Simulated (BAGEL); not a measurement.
# SiPH5O2 (SMILES O[SiH2]OP) at HF/6-31G(d) (density fitting with qzvpp-jkfit, spherical functions)

Aim: the vertical singlet–triplet gap of SiPH5O2 at HF/6-31G* (density fitting with qzvpp-jkfit, spherical functions), from 2 runs. 

Program for the calculation: BAGEL 1.2.2.

**1. The system as given**

SiPH5O2: 9 atoms, total charge 0, spin state singlet. SMILES: `O[SiH2]OP`. The shape is that of a PBE0-D4/def2-TZVP optimisation. This is one conformer, not always the lowest.

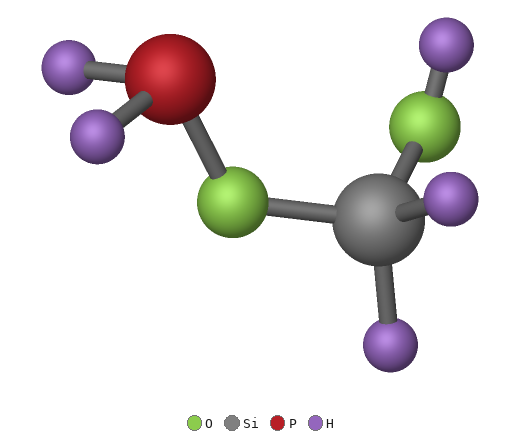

The structure, seen from a chosen angle (oxygen green, silicon grey, phosphorus red, hydrogen purple).

**2. The energy at HF/6-31G(d) (density fitting with qzvpp-jkfit, spherical functions)**

Contents of job.json:

```json
{ "bagel": [

{
  "title": "molecule",
  "basis": "6-31gs.json",
  "df_basis": "qzvpp-jkfit",
  "angstrom": true,
  "geometry": [
    { "atom": "O", "xyz": [      -0.307900,       1.144300,      -1.642900 ] },
    { "atom": "Si", "xyz": [       0.817700,       0.562000,      -0.606400 ] },
    { "atom": "O", "xyz": [       0.302400,      -0.778100,       0.201800 ] },
    { "atom": "P", "xyz": [      -0.942200,      -0.834900,       1.277600 ] },
    { "atom": "H", "xyz": [      -0.998700,       1.706900,      -1.290600 ] },
    { "atom": "H", "xyz": [       1.170600,       1.605300,       0.391300 ] },
    { "atom": "H", "xyz": [       1.964500,       0.123500,      -1.421100 ] },
    { "atom": "H", "xyz": [      -0.305900,      -1.590900,       2.302600 ] },
    { "atom": "H", "xyz": [      -1.612000,      -1.984300,       0.770600 ] }
  ]
},

{ "title": "hf" },

{ "title": "print", "file": "orbitals.molden", "orbitals": true }

]}
```

The basis set 6-31G* is read from a file made from the Basis Set Exchange's data (not shown).

The run is started by

```
$ BAGEL_NUM_THREADS=1 BAGEL job.json > job.out
```

The program printed:

```text
* using 1 threads per process

  ===============================================================
  ===============================================================

  *** Geometry ***

  { "atom" : "O", "xyz" : [     -0.581847,      2.162414,     -3.104631 ] },
  { "atom" : "Si", "xyz" : [      1.545229,      1.062026,     -1.145930 ] },
  { "atom" : "O", "xyz" : [      0.571453,     -1.470396,      0.381347 ] },
  { "atom" : "P", "xyz" : [     -1.780500,     -1.577732,      2.414314 ] },
  { "atom" : "H", "xyz" : [     -1.887269,      3.225574,     -2.438881 ] },
  { "atom" : "H", "xyz" : [      2.212113,      3.033577,      0.739450 ] },
  { "atom" : "H", "xyz" : [      3.712367,      0.233381,     -2.685490 ] },
  { "atom" : "H", "xyz" : [     -0.578067,     -3.006365,      4.351283 ] },
  { "atom" : "H", "xyz" : [     -3.046239,     -3.749784,      1.456223 ] },

  Number of auxiliary basis functions:      500

  Since a DF basis is specified, we compute 2- and 3-index integrals:
    o Being stored without compression. Storage requirement is 0.022 GB

  Number of basis functions:       74
  Number of electrons      :       50

    * METHOD: MOLECULE                             0.26

  *** RHF ***

  === Nuclear Repulsion ===
   233.1528455584

      * DIIS with orbital gradients will be used.

  === RHF iteration (6-31gs.json) ===
      0       -782.07685803          0.02481795           0.07
      1       -782.23713552          0.01669426           0.06
      2       -782.34472059          0.00144501           0.06
      3       -782.34619946          0.00047449           0.06
      4       -782.34630703          0.00011714           0.06
      5       -782.34631957          0.00002516           0.07
      6       -782.34632057          0.00000755           0.06
      7       -782.34632066          0.00000254           0.06
      8       -782.34632067          0.00000084           0.06
      9       -782.34632067          0.00000024           0.06
     10       -782.34632067          0.00000010           0.06
     11       -782.34632067          0.00000003           0.06
     12       -782.34632067          0.00000001           0.06
    * SCF iteration converged.

    * Permanent dipole moment:
           (    0.378521,    -0.321955,    -0.542600) a.u.

    * METHOD: HF                                   1.00

    * METHOD: PRINT                                0.01

  ===============================================================
```

Wall time 1.4 s (1 thread of Arm Neoverse V1, shared host); peak memory 0.11 GiB.

**3. The triplet**

Contents of hf.json:

```json
{ "bagel": [

{
  "title": "molecule",
  "basis": "6-31gs.json",
  "df_basis": "qzvpp-jkfit",
  "angstrom": true,
  "geometry": [
    { "atom": "O", "xyz": [   -0.307900,    1.144300,   -1.642900 ] },
    { "atom": "Si", "xyz": [    0.817700,    0.562000,   -0.606400 ] },
    { "atom": "O", "xyz": [    0.302400,   -0.778100,    0.201800 ] },
    { "atom": "P", "xyz": [   -0.942200,   -0.834900,    1.277600 ] },
    { "atom": "H", "xyz": [   -0.998700,    1.706900,   -1.290600 ] },
    { "atom": "H", "xyz": [    1.170600,    1.605300,    0.391300 ] },
    { "atom": "H", "xyz": [    1.964500,    0.123500,   -1.421100 ] },
    { "atom": "H", "xyz": [   -0.305900,   -1.590900,    2.302600 ] },
    { "atom": "H", "xyz": [   -1.612000,   -1.984300,    0.770600 ] }
  ]
},
{
  "title": "uhf",
  "nopen": 2
},
{
  "title": "print",
  "file": "orbitals.molden",
  "orbitals": true
}

]}
```

The basis set 6-31G* is read from a file made from the Basis Set Exchange's data (not shown).

The run is started by

```
$ BAGEL_NUM_THREADS=1 BAGEL hf.json > hf.out
```

The program printed:

```text
* using 1 threads per process

  ===============================================================
  ===============================================================

  *** Geometry ***

  { "atom" : "O", "xyz" : [     -0.581847,      2.162414,     -3.104631 ] },
  { "atom" : "Si", "xyz" : [      1.545229,      1.062026,     -1.145930 ] },
  { "atom" : "O", "xyz" : [      0.571453,     -1.470396,      0.381347 ] },
  { "atom" : "P", "xyz" : [     -1.780500,     -1.577732,      2.414314 ] },
  { "atom" : "H", "xyz" : [     -1.887269,      3.225574,     -2.438881 ] },
  { "atom" : "H", "xyz" : [      2.212113,      3.033577,      0.739450 ] },
  { "atom" : "H", "xyz" : [      3.712367,      0.233381,     -2.685490 ] },
  { "atom" : "H", "xyz" : [     -0.578067,     -3.006365,      4.351283 ] },
  { "atom" : "H", "xyz" : [     -3.046239,     -3.749784,      1.456223 ] },

  Number of auxiliary basis functions:      500

  Since a DF basis is specified, we compute 2- and 3-index integrals:
    o Being stored without compression. Storage requirement is 0.022 GB

  Number of basis functions:       74
  Number of electrons      :       50

    * METHOD: MOLECULE                             0.26

  *** Open-shell HF ***

  === Nuclear Repulsion ===
   233.1528455584

      * DIIS with orbital gradients will be used.

  === UHF iteration (6-31gs.json) ===
      0       -781.85038350          0.05029495           0.13
      1       -782.02139208          0.03708213           0.13
      2       -782.10039081          0.02586643           0.12
      3       -782.17336385          0.00173533           0.13
      4       -782.17499830          0.00102530           0.13
      5       -782.17550762          0.00036782           0.12
      6       -782.17568568          0.00012308           0.12
      7       -782.17571009          0.00005135           0.12
      8       -782.17571600          0.00002599           0.12
      9       -782.17571806          0.00001279           0.12
     10       -782.17571866          0.00000762           0.12
     11       -782.17571885          0.00000585           0.12
     12       -782.17571901          0.00000436           0.12
     13       -782.17571915          0.00000294           0.13
     14       -782.17571923          0.00000176           0.13
     15       -782.17571926          0.00000087           0.12
     16       -782.17571927          0.00000042           0.13
     17       -782.17571927          0.00000027           0.12
     18       -782.17571927          0.00000012           0.12
     19       -782.17571927          0.00000007           0.13
     20       -782.17571927          0.00000005           0.12
     21       -782.17571927          0.00000004           0.12
     22       -782.17571927          0.00000003           0.13
     23       -782.17571927          0.00000003           0.12
     24       -782.17571927          0.00000002           0.13
     25       -782.17571927          0.00000001           0.12
     26       -782.17571927          0.00000001           0.12
    * SCF iteration converged.

    * S^2 (UHF) is 2.0104

    * Permanent dipole moment:
           (    0.368491,    -0.562590,    -0.481648) a.u.

    * METHOD: UHF                                  3.54

    * METHOD: PRINT                                0.01

  ===============================================================
```

Run time: 4.2 s. Hardware: 1 thread of Arm Neoverse V1, shared host; peak memory 0.11 GiB.

**4. Outcome**

Level: HF/6-31G* (density fitting with qzvpp-jkfit, spherical functions).

| quantity | value |
| --- | --- |
| singlet: total energy | -782.34632 Eh |
| singlet: dipole moment | 1.87 D |
| singlet: HOMO energy | -10.20 eV |
| singlet: LUMO energy | 3.59 eV |
| singlet: HOMO–LUMO gap | 13.79 eV |
| triplet: total energy | -782.17572 Eh |
| triplet: dipole moment | 2.10 D |
| triplet: ⟨S²⟩ | 2.010 |
| vertical energy of the triplet above the singlet | 4.642 eV |

What this shows: At this shape the triplet lies 4.64 eV (448 kJ/mol) above the singlet.
